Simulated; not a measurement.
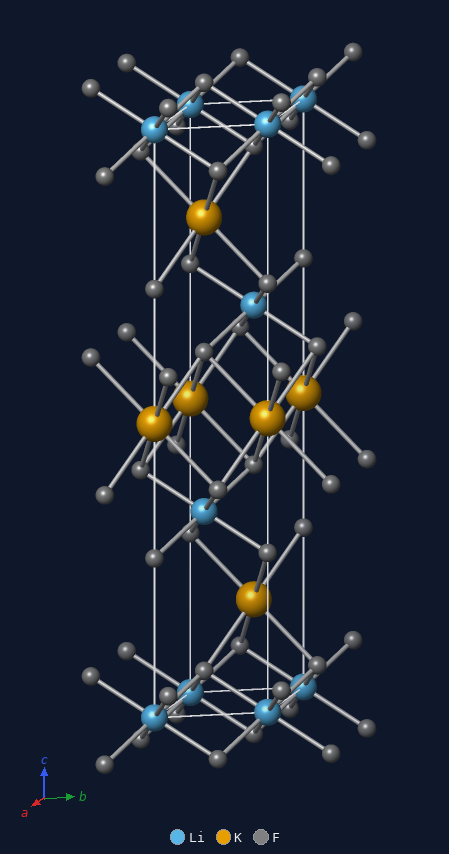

Ball-and-stick drawing of the structure, looking slightly off an axis. One conventional unit cell is framed, with atoms on its boundary repeated. A few atoms beyond the faces are included.

KLiF$_{2}$, α-NaFeO₂ type, space group R-3m (No. 166), a = 3.105 Å, b = 3.105 Å, c = 16.216 Å, α = 90.00°, β = 90.00°, γ = 120.00°. The cell started as a structure type filled with these elements by a generator (whether the compound takes this form wasn't checked). The cell was then strained or its atoms displaced on purpose. It was run through an electronic-structure code as a DFT input.

This one geometry was computed with an electronic-structure code (DFT, plane waves, PAW) at three levels of theory: PBE, r2SCAN and HSE06. It was relaxed with r2SCAN and then strained.

> Which level gives the highest pressure at this volume, and what does that say about its equilibrium volume?

Highest: PBE (11.7 GPa), which points to the largest equilibrium volume. Lowest, with the smallest volume: r2SCAN (8.5 GPa). Levels within 0.5 GPa of each other can't be told apart.

> How does the band gap change with the level of theory?

PBE: a gap of 7.29 eV, direct; r2SCAN: a gap of 8.05 eV, direct; HSE06: a gap of 9.42 eV, direct.

> Collect the results in a table.

| level | cutoff (eV) | k-mesh of the run's cell | gap (eV) | pressure (GPa) |
| --- | --- | --- | --- | --- |
| PBE | 420 | 10×10×10 | 7.29 | 11.7 |
| r2SCAN | 500 | 10×10×10 | 8.05 | 8.5 |
| HSE06 | 420 | 6×6×6 | 9.42 | 9.7 |

Gaps are taken on the k-mesh, the band path or extra points of each run.

Wall time of the runs with 4 atoms in the input: PBE single point, 1.4 s; r2SCAN single point, 2.5 s; HSE06 single point, 32 s. They ran on 4 threads of Intel Xeon 6975P-C (Granite Rapids). Launch command: `dft run input.yaml --threads 4 --pin off --max-ram 3686MiB --backend cpu --events-out ev --progress --plain --runs-dir out`. The times give a sense of scale, and aren't a controlled comparison. The hosts were shared with other jobs. The program was a development build.
